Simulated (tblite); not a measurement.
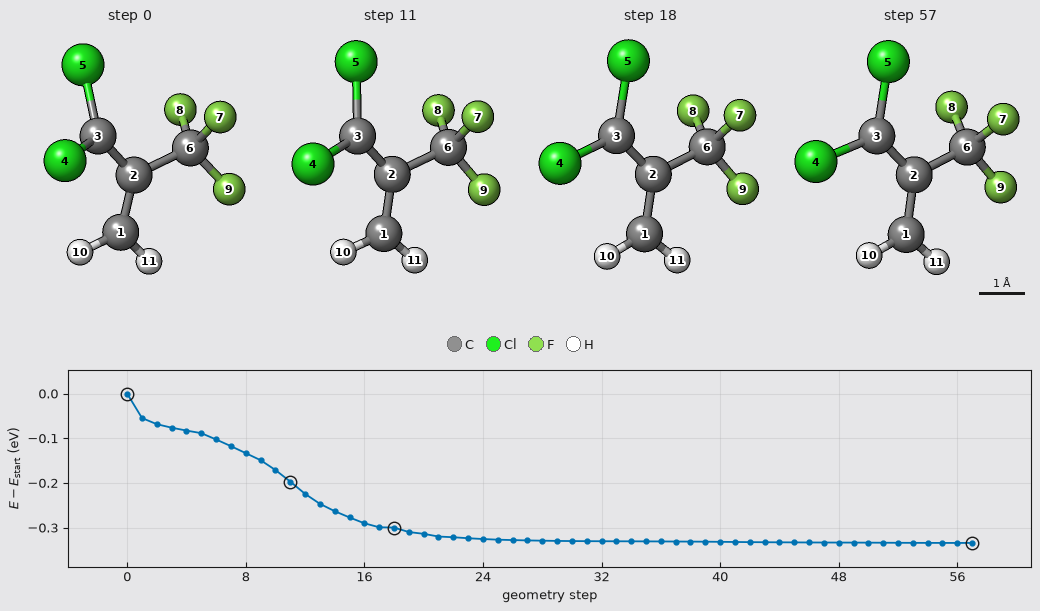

Frames of a relaxation of C4H2Cl2F3 (multiplicity 2), marked on the history of the run. The picture is a ball-and-stick view, seen at a tilt.

Level of theory: GFN2-xTB geometry optimisation, gas phase in tblite. 

**Describe the path.**

The energy falls by 0.334 eV in 57 geometry steps. The largest move after the best rigid fit is that of Cl4, 0.95 Å. By element the largest moves are Cl 0.95 Å, H 0.34 Å, F 0.32 Å, C 0.22 Å. Among the contacts that change: C2–C3 1.440 → 1.402 Å, C6–F9 1.366 → 1.336 Å, C3–Cl4 1.726 → 1.699 Å, C1–H10 1.099 → 1.073 Å. Among the angles between lasting bonds that change: C1–C2–C6 121.9° → 118.8°, H10–C1–H11 116.0° → 118.2°. Among other motions, groups turn about C2–C3 by about 45°. Cost: 0.36 s on 1 thread of Arm Neoverse V2, with other jobs on the host. From step 0 to 11: Cl5 moves most (0.38 Å), energy −0.197 eV. From step 11 to 18: Cl atoms move most (0.43 Å), energy −0.103 eV. From step 18 to 57: Cl4 moves most (0.17 Å), energy −0.034 eV.

```csv
step,"E − E(0), eV"
0,0.0000
1,-0.0546
2,-0.0683
3,-0.0762
4,-0.0826
5,-0.0884
6,-0.1025
7,-0.1175
8,-0.1331
9,-0.1489
10,-0.1708
12,-0.2242
15,-0.2770
17,-0.2990
20,-0.3136
22,-0.3212
25,-0.3267
27,-0.3284
30,-0.3298
32,-0.3302
35,-0.3305
37,-0.3309
40,-0.3315
42,-0.3322
45,-0.3328
47,-0.3331
50,-0.3334
52,-0.3337
55,-0.3340
57,-0.3340
```
